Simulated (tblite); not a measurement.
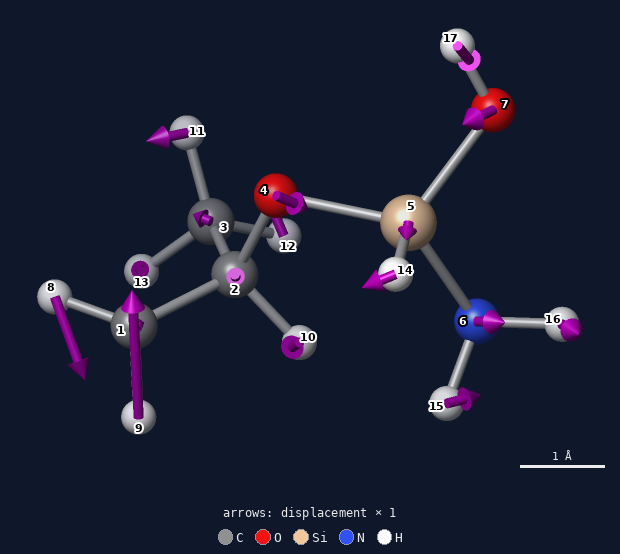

A relaxation of C3H10NO2Si (multiplicity 2). The starting structure is drawn; purple arrows show the displacements, at their true length. The two geometries are superimposed by the best rigid fit.

Style: ball-and-stick. Shown at a tilt.

Computed with tblite, GFN2-xTB geometry optimisation, gas phase. 

> Which element moves most?

Hydrogen: up to 1.72 Å, against 0.60 Å for oxygen.

> What did the optimiser do to the structure, and how much energy did it gain?

The energy falls by 28.7 kcal/mol in 193 geometry steps. H9 moves most after the best rigid fit: 1.72 Å. By element the largest moves are H 1.72 Å, O 0.60 Å, N 0.52 Å, C 0.26 Å, Si 0.26 Å. Among the contacts that change: O4–Si5 1.702 → 1.622 Å, Si5–O7 1.688 → 1.618 Å, N6–H15 1.068 → 1.007 Å, Si5–N6 1.791 → 1.731 Å. Bond angles that change, for instance: C2–O4–Si5 113.8° → 129.0°, Si5–N6–H16 104.9° → 117.5°, Si5–N6–H15 108.7° → 119.0°. Among other motions, groups turn about Si5–O7 by about 90°, C2–O4 by about 40°, O4–Si5 by about 40°. The run took 1 s on 1 thread of Arm Neoverse V2 (shared host).
